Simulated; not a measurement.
C₂H₁₀OSi₃

Input file:

```
crystal:
  periodic: [false, false, false]
  atoms:
    - { symbol: C, position_ang: [-1.7488, -1.0472, 0.365] }
    - { symbol: Si, position_ang: [-0.1289, -0.752, 1.0372] }
    - { symbol: C, position_ang: [1.1493, -1.6865, -0.0002] }
    - { symbol: O, position_ang: [1.4536, -0.6162, -0.9864] }
    - { symbol: Si, position_ang: [1.1589, 0.6986, -0.005] }
    - { symbol: Si, position_ang: [0.0226, 2.4265, -0.947] }
    - { symbol: H, position_ang: [-2.472, -0.2414, 0.7188] }
    - { symbol: H, position_ang: [-2.1625, -1.961, 0.6354] }
    - { symbol: H, position_ang: [-1.8064, -0.9444, -0.6987] }
    - { symbol: H, position_ang: [-0.0011, -0.9302, 2.5365] }
    - { symbol: H, position_ang: [2.0986, -1.9377, 0.5692] }
    - { symbol: H, position_ang: [0.8183, -2.5932, -0.4375] }
    - { symbol: H, position_ang: [2.3808, 1.076, 0.6903] }
    - { symbol: H, position_ang: [0.8283, 3.1603, -1.917] }
    - { symbol: H, position_ang: [-1.2058, 1.9096, -1.6283] }
    - { symbol: H, position_ang: [-0.4077, 3.4162, 0.1118] }
basis:
  gaussian: { orbitals: "6-31G" }
hamiltonian:
  xc: r2scan
  dispersion: d4
relax:
  f_tol: 0.02
  max_steps: 50
output:
  orbitals: {}
```

Run with:

```sh
dft run input.yaml --threads 2 --pin off --max-ram 3072MiB --backend cpu --events-out ev --progress --plain --runs-dir out
```

The fields are those of the run's last geometry, not of the input's.

Level of theory: RKS r2SCAN-D4/6-31G.

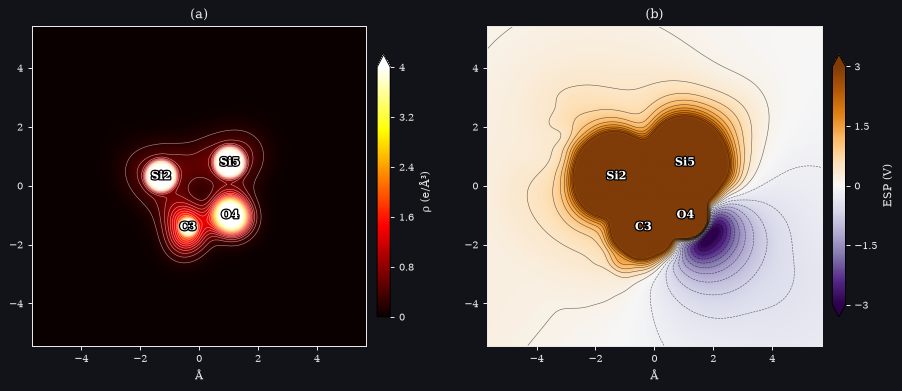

Figure 1. (a) total electron density; (b) electrostatic potential on the plane of atoms Si2, Si5 and O4.

What does the map show?

The plane passes through Si, C and O nuclei. C–O (1.50 Å): ρ is about 1.5 e/Å³ halfway, with its minimum of 1.4 e/Å³ about 0.6 Å from C. Si–O (1.80 Å): the density is about 0.77 e/Å³ at the midpoint. Si–Si (2.38 Å): ρ is about 0.49 e/Å³ halfway. C–Si (1.97 Å): ρ is about 0.75 e/Å³ halfway. In this plane, outside the dense part of the molecule, the potential is most negative (−3.2 V) near O4.

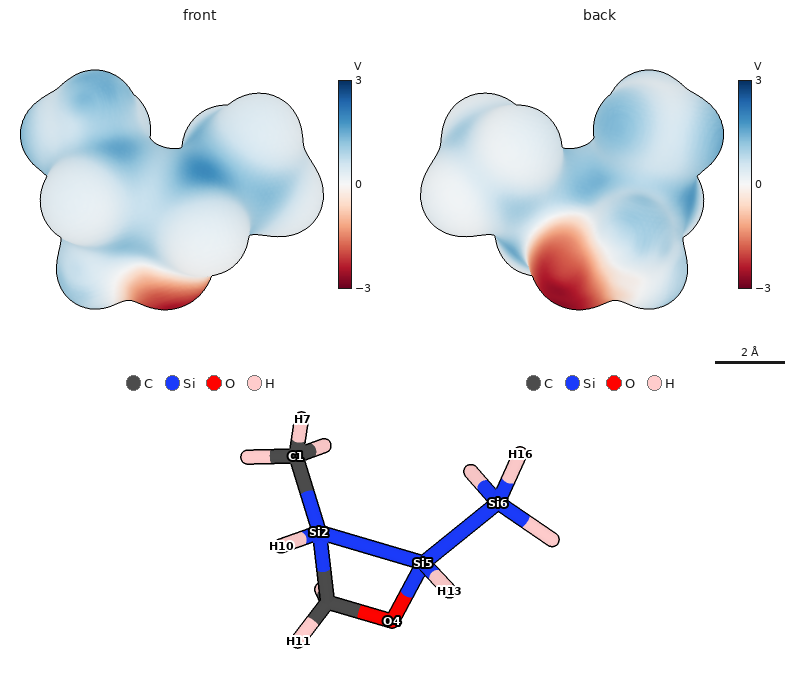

Figure 2. The electrostatic potential painted on the density surface at 0.004 e/bohr³, seen from the front and from behind; red is negative and blue positive. The bare structure is drawn below in the same view.

Describe the electrostatic potential map.

The most negative region (about −2.5 V) lies over O4, the most positive (about +1.7 V) over Si5. O4 is a likely acceptor of a hydrogen bond.

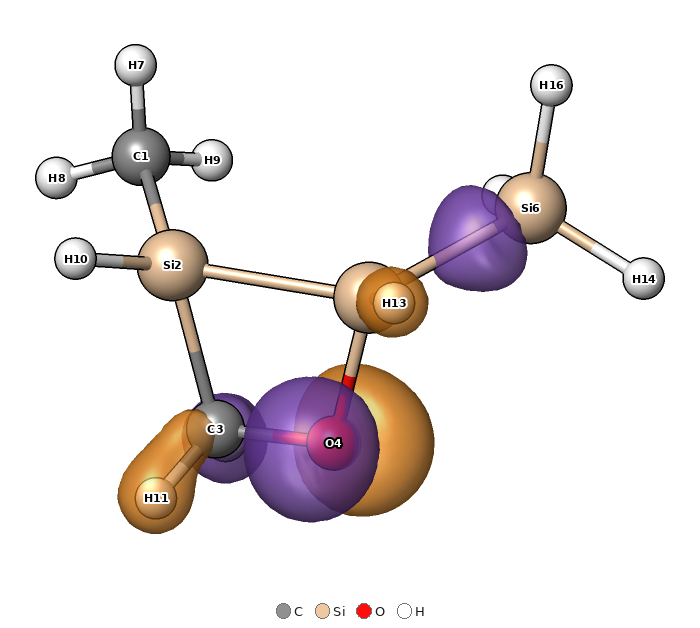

Figure 3. One frontier orbital at ±0.15 Å⁻³ᐟ² (orange and purple are the two phases), seen at a tilt.

Which orbital is it: HOMO or LUMO?

The HOMO, at −5.84 eV. By Hirshfeld shares it lies mainly on O4 (about 60 %), Si6 (about 10 %) and C3 (about 5 %).

Run time: the r2SCAN-D4/6-31G relaxation behind this (16 atoms in its input) took 3 min of wall time on 2 threads of Arm Neoverse N1, with a peak memory of 0.19 GiB. The host was shared, and the program was a development build.
